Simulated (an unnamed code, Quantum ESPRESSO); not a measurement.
# 1T-BiSI, 1 layer: biaxial strain by an ASE script, part 2 of 2

Aim: band edges, gap and stiffness of 1T-BiSI, 1 layer under biaxial strain.

Quantum ESPRESSO 7.5; plane-wave DFT, PBE, GBRV ultrasoft pseudopotentials; geometry by the unnamed code with PAW datasets.

So far: The starting structure; Geometry from the unnamed code.

### 3. Running the series

Under ESM bc1 levels count from the vacuum, or from the mean of the two vacuum levels where the sheet has a dipole, so band edges at unlike strains can be compared.

Level of this step: plane-wave DFT, PBE, GBRV ultrasoft pseudopotentials (Quantum ESPRESSO 7.5).

run.py

```python
import json
import numpy as np
from ase import Atoms
from ase.calculators.espresso import Espresso, EspressoProfile

profile = EspressoProfile(command='mpirun -n 2 pw.x -nk 2', pseudo_dir='../pseudo')
pseudopotentials = {'Bi': 'bi_pbe_v1.uspp.F.UPF', 'I': 'i_pbe_v1.uspp.F.UPF', 'S': 's_pbe_v1.4.uspp.F.UPF'}
system = {'ecutwfc': 40, 'ecutrho': 200, 'occupations': 'smearing', 'smearing': 'fd', 'degauss': 0.002}


def calculator(name, kpts, **extra):
    data = dict(control=dict(tprnfor=True, verbosity='high', disk_io='none'),
                system=system | extra,
                electrons=dict(conv_thr=1e-09, mixing_beta=0.4, mixing_mode='plain',
                               electron_maxstep=100))
    return Espresso(profile=profile, directory=name, pseudopotentials=pseudopotentials, kpts=kpts, input_data=data)


def centre(atoms):
    z = atoms.positions[:, 2]
    atoms.positions[:, 2] -= (z.max() + z.min()) / 2  # ESM wants the slab about z = 0
    return atoms

sheet = Atoms(
    ['I', 'Bi', 'S'],
    scaled_positions=[
        [0.6666666667, 0.3333333333, 0.4010689782],
        [0.0000000000, 0.0000000000, 0.5225460043],
        [0.3333333333, 0.6666666667, 0.5966129020]],
    cell=[
        [4.194815861430, 0.000000000000, 0.000000000000],
        [-2.097407930715, 3.632817100196, 0.000000000000],
        [0.000000000000, 0.000000000000, 17.971288008800]],
    pbc=True)

rows = []
for strain in [-0.03, -0.015, 0.0, 0.015, 0.03]:
    atoms = sheet.copy()
    atoms.set_cell(sheet.cell.array * [[1 + strain], [1 + strain], [1]], scale_atoms=True)
    atoms = centre(atoms)
    atoms.calc = calculator(f's{strain:+.3f}', (12, 12, 1), assume_isolated='esm', esm_bc='bc1', nbnd=18)
    energy = atoms.get_potential_energy()
    levels = np.array([atoms.calc.get_eigenvalues(kpt=i) for i in range(len(atoms.calc.get_ibz_k_points()))])
    top, bottom = levels[:, 13].max(), levels[:, 14].min()
    direct = (levels[:, 14] - levels[:, 13]).min()
    rows.append([strain, energy, top, bottom, direct])
    print(f'strain {strain:+.3f}: E = {energy:.5f} eV, valence top {top:.3f}, conduction bottom {bottom:.3f}, '
          f'gap {bottom - top:.3f}, least direct gap {direct:.3f} eV')

x, energy, top, bottom, direct = np.array(rows).T
area = np.linalg.norm(np.cross(*sheet.cell[:2]))
stiffness = np.polyfit(x, energy, 2)[0] / area * 16.0218  # C11 + C12, heights clamped
print(f'valence and conduction edges move by {np.polyfit(x, top, 1)[0]:.2f} and {np.polyfit(x, bottom, 1)[0]:.2f} eV per unit biaxial strain')
print(f'C11 + C12 with clamped heights: {stiffness:.1f} N/m')
json.dump(dict(rows=rows, stiffness=stiffness), open('result.json', 'w'))
```

The run is started by

```console
$ OMP_NUM_THREADS=1 python run.py
```

Output:

```text
strain -0.030: E = -3743.00484 eV, valence top -6.216, conduction bottom -4.119, gap 2.097, least direct gap 2.287 eV
strain -0.015: E = -3743.05348 eV, valence top -6.306, conduction bottom -4.273, gap 2.033, least direct gap 2.246 eV
strain +0.000: E = -3743.06780 eV, valence top -6.384, conduction bottom -4.418, gap 1.965, least direct gap 2.200 eV
strain +0.015: E = -3743.05168 eV, valence top -6.452, conduction bottom -4.556, gap 1.896, least direct gap 2.151 eV
strain +0.030: E = -3743.00851 eV, valence top -6.511, conduction bottom -4.686, gap 1.825, least direct gap 2.099 eV
valence and conduction edges move by -4.91 and -9.45 eV per unit biaxial strain
C11 + C12 with clamped heights: 71.4 N/m
```

The input that ASE wrote for the first run, and its log:

```
&CONTROL
   verbosity        = 'high'
   tprnfor          = .true.
   disk_io          = 'none'
   pseudo_dir       = '../pseudo'
/
&SYSTEM
   nbnd             = 18
   ecutwfc          = 40
   ecutrho          = 200
   occupations      = 'smearing'
   degauss          = 0.002
   smearing         = 'fd'
   assume_isolated  = 'esm'
   esm_bc           = 'bc1'
   ntyp             = 3
   nat              = 3
   ibrav            = 0
/
&ELECTRONS
   electron_maxstep = 100
   conv_thr         = 1e-09
   mixing_mode      = 'plain'
   mixing_beta      = 0.4
/
&IONS
/
&CELL
/
&FCP
/
&RISM
/
ATOMIC_SPECIES
I 126.90447 i_pbe_v1.uspp.F.UPF
Bi 208.9804 bi_pbe_v1.uspp.F.UPF
S 32.06 s_pbe_v1.4.uspp.F.UPF

K_POINTS automatic
12 12 1  0 0 0

CELL_PARAMETERS angstrom
4.06897138558710 0.00000000000000 0.00000000000000
-2.03448569279355 3.52383258719012 0.00000000000000
0.00000000000000 0.00000000000000 17.97128800880000

ATOMIC_POSITIONS angstrom
I 2.0344856930 1.1746108623 -1.7570880865  
Bi 0.0000000000 0.0000000000 0.4260105360  
S -0.0000000002 2.3492217249 1.7570880865
```

```text
Program PWSCF v.7.5 starts
[citation notice left out]

     Parallel version (MPI & OpenMP), running on       2 processor cores
     Number of MPI processes:                 2
     Threads/MPI process:                     1

     MPI processes distributed on     1 nodes
[... 1 line left out ...]

Warning: card &CELL ignored
Warning: card &FCP ignored
Warning: card &RISM ignored

     Current dimensions of program PWSCF are:
     Max number of different atomic species (ntypx) = 10
     Max number of k-points (npk) =  40000
     Max angular momentum in pseudopotentials (lmaxx) =  4
     Message from routine setup:
     using ibrav=0 with symmetry is DISCOURAGED, use correct ibrav instead

     K-points division:     npool     =       2
     Subspace diagonalization in iterative solution of the eigenvalue problem:
     a serial algorithm will be used

     G-vector sticks info
     --------------------
     sticks:   dense  smooth     PW     G-vecs:    dense   smooth      PW
     Sum         817     649    199                83049    59537    9621

     Using Slab Decomposition

     bravais-lattice index     =            0
     lattice parameter (alat)  =       7.6892  a.u.
     unit-cell volume          =    1738.9044 (a.u.)^3
     number of atoms/cell      =            3
     number of atomic types    =            3
     number of electrons       =        28.00
     number of Kohn-Sham states=           18
     kinetic-energy cutoff     =      40.0000  Ry
     charge density cutoff     =     200.0000  Ry
     scf convergence threshold =      1.0E-09
     mixing beta               =       0.4000
     number of iterations used =            8  plain     mixing
     Exchange-correlation=  SLA  PW   PBX  PBC
                           (   1   4   3   4   0   0   0)

     Effective Screening Medium Method
     =================================
     Boundary Conditions: Vacuum-Slab-Vacuum
     total charge in unit cell        =   0.0000
     grid points for fit at edges     =        4

[... 10 lines left out ...]
     PseudoPot. # 1 for I  read from file:
     ../pseudo/i_pbe_v1.uspp.F.UPF
     Pseudo is Ultrasoft + core correction, Zval =  7.0
     Generated by new atomic code, or converted to UPF format
     Using radial grid of  893 points,  6 beta functions with:
                l(1) =   0
                l(2) =   0
                l(3) =   1
                l(4) =   1
                l(5) =   2
                l(6) =   2
     Q(r) pseudized with  8 coefficients,  rinner =    1.500   1.500   1.500
                                                       1.500   1.500

     PseudoPot. # 2 for Bi read from file:
     ../pseudo/bi_pbe_v1.uspp.F.UPF
     Pseudo is Ultrasoft + core correction, Zval = 15.0
     Generated by new atomic code, or converted to UPF format
     Using radial grid of  899 points,  6 beta functions with:
                l(1) =   0
                l(2) =   0
[... 419 lines left out ...]

          k = 0.0000 0.0000 0.0000 (  7455 PWs)   bands (ev):

   -28.6315 -28.6315 -28.6312 -28.6113 -28.6113 -19.7049 -18.0390 -14.1777
    -7.9658  -7.7008  -7.7008  -6.7763  -6.4059  -6.4059  -4.1192  -3.2564
    -3.2564  -0.8656

     occupation numbers
     1.0000   1.0000   1.0000   1.0000   1.0000   1.0000   1.0000   1.0000
     1.0000   1.0000   1.0000   1.0000   1.0000   1.0000   0.0000   0.0000
     0.0000   0.0000

[... 144 lines left out ...]

     the Fermi energy is    -5.0170 ev

!    total energy              =    -275.10580551 Ry
     estimated scf accuracy    <          5.7E-10 Ry
     smearing contrib. (-TS)   =      -0.00000000 Ry
     internal energy E=F+TS    =    -275.10580551 Ry

     The total energy is F=E-TS. E is the sum of the following terms:
     one-electron contribution =     503.87049937 Ry
     hartree contribution      =    -250.09153220 Ry
     xc contribution           =    -121.47818847 Ry
     ewald contribution        =    -407.40658421 Ry

     convergence has been achieved in  14 iterations

     negative rho (up, down):  4.475E-02 0.000E+00

     Forces acting on atoms (cartesian axes, Ry/au):

     atom    1 type  1   force =     0.00000000    0.00000000   -0.01027969
     atom    2 type  2   force =     0.00000000    0.00000000   -0.00909453
     atom    3 type  3   force =     0.00000000   -0.00000000    0.01930539
     The non-local contrib.  to forces
     atom    1 type  1   force =     0.00000000    0.00000000    0.11694377
     atom    2 type  2   force =    -0.00000000    0.00000000    0.24672720
     atom    3 type  3   force =     0.00000000    0.00000000   -0.20779165
     The ionic contribution  to forces
     atom    1 type  1   force =    -0.00000000    0.00000000  -34.58925066
     atom    2 type  2   force =    -0.00000000    0.00000000    6.96307093
     atom    3 type  3   force =     0.00000000   -0.00000000   27.62617972
     The local contribution  to forces
     atom    1 type  1   force =    -0.00000000    0.00000000   34.47960086
     atom    2 type  2   force =    -0.00000000    0.00000000   -7.20918448
     atom    3 type  3   force =     0.00000000   -0.00000000  -27.41020216
     The core correction contribution to forces
     atom    1 type  1   force =     0.00000000   -0.00000000   -0.01757056
     atom    2 type  2   force =     0.00000000   -0.00000000   -0.00966029
     atom    3 type  3   force =    -0.00000000    0.00000000    0.01117692
     The Hubbard contrib.    to forces
     atom    1 type  1   force =     0.00000000    0.00000000    0.00000000
     atom    2 type  2   force =     0.00000000    0.00000000    0.00000000
     atom    3 type  3   force =     0.00000000    0.00000000    0.00000000
     The SCF correction term to forces
     atom    1 type  1   force =    -0.00000000    0.00000000   -0.00000309
     atom    2 type  2   force =    -0.00000000    0.00000000   -0.00004788
     atom    3 type  3   force =     0.00000000   -0.00000000   -0.00005746

     Total force =     0.023687     Total SCF correction =     0.000075
     Message from routine punch:
     Nothing written, as per user request (disk_io='none')

[... 1 line left out ...]

[... 1 line left out ...]

[... 1 line left out ...]

[... 3 lines left out ...]

[... 1 line left out ...]

[... 2 lines left out ...]

[... 1 line left out ...]

[... 1 line left out ...]

=------------------------------------------------------------------------------=
   JOB DONE.
=------------------------------------------------------------------------------=
```

Numbers from this step:

* biaxial stiffness: 71.45 N/m

The band edge from the vacuum level by biaxial strain:

```
biaxial strain (%)  valence top (eV)  conduction bottom (eV)
             -3.00             -6.22                   -4.12
             -1.50             -6.31                   -4.27
              0.00             -6.38                   -4.42
              1.50             -6.45                   -4.56
              3.00             -6.51                   -4.69
```

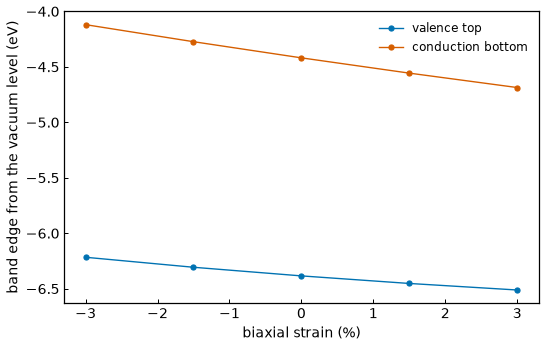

Band edge from the vacuum level against biaxial strain.

Gap against biaxial strain:

```
biaxial strain (%)  on the mesh (eV)  least direct (eV)
             -3.00              2.10               2.29
             -1.50              2.03               2.25
              0.00              1.97               2.20
              1.50              1.90               2.15
              3.00              1.82               2.10
```

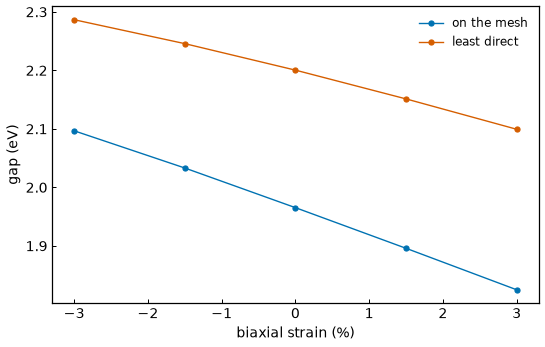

Gap against biaxial strain.

The energy over the lowest by biaxial strain:

```
biaxial strain (%)  energy over the lowest (meV)
             -3.00                          63.0
             -1.50                          14.3
              0.00                             0
              1.50                          16.1
              3.00                          59.3
```

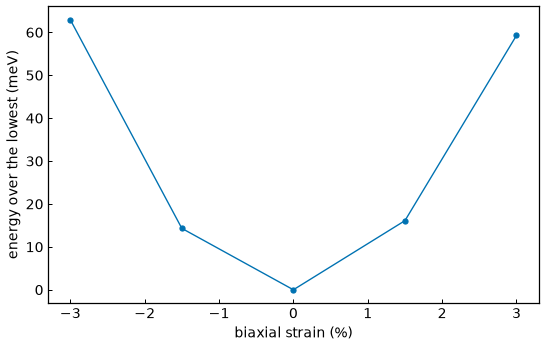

Energy over the lowest, plotted against biaxial strain.

### 4. The arithmetic

Under equal strain ε in the plane, E = A (C11 + C12) ε². From the points at ±1.5 %: d²E/dε² = (14.31 + 16.11 − 2 × 0.00) meV / 0.015² = 135 eV, and 135/(2 × 15.239 Å²) × 16.02 = 71 N/m.

### 5. What came out

* C11 + C12, heights clamped, PBE, GBRV ultrasoft: 71 N/m
* gap on the mesh at zero strain, PBE, GBRV ultrasoft: 1.97 eV
* valence top below the mean of the two vacuum levels at zero strain, PBE, GBRV ultrasoft: 6.38 eV
* shift of the valence top per unit biaxial strain, PBE, GBRV ultrasoft: -4.9 eV
* shift of the conduction bottom per unit biaxial strain, PBE, GBRV ultrasoft: -9.4 eV

In words: The sheet's biaxial stiffness comes to 71 N/m and its gap at zero strain to 1.97 eV (PBE, GBRV ultrasoft). From −3 % to +3 % the gap on the mesh goes from 2.10 to 1.82 eV; it is indirect at every strain. Heights are clamped under strain, which makes a sheet with several atomic planes too stiff. Semilocal gaps are too small. The sheet carries a dipole, so the two faces have unlike vacuum levels and the zero lies between them. Spin-orbit coupling is left out; depending on the atoms that carry the levels of interest, it can split and shift them by tenths of an eV to an eV or more.

[Logs are printed without paths, hosts, clocks, repeated set-up lines and the standing remarks that a program may print on its own settings, such as how far it seeks lower states.]

[Hosts, paths, dates, database ids (printed as entryN), source tags and the programs' standing remarks are cut or masked in the printed files.]

[Maps of the electrostatic potential energy from the unnamed code leave out the sawtooth potential of an applied field or a dipole correction, so their vacuum need not be flat; planar profiles and work functions include it.]
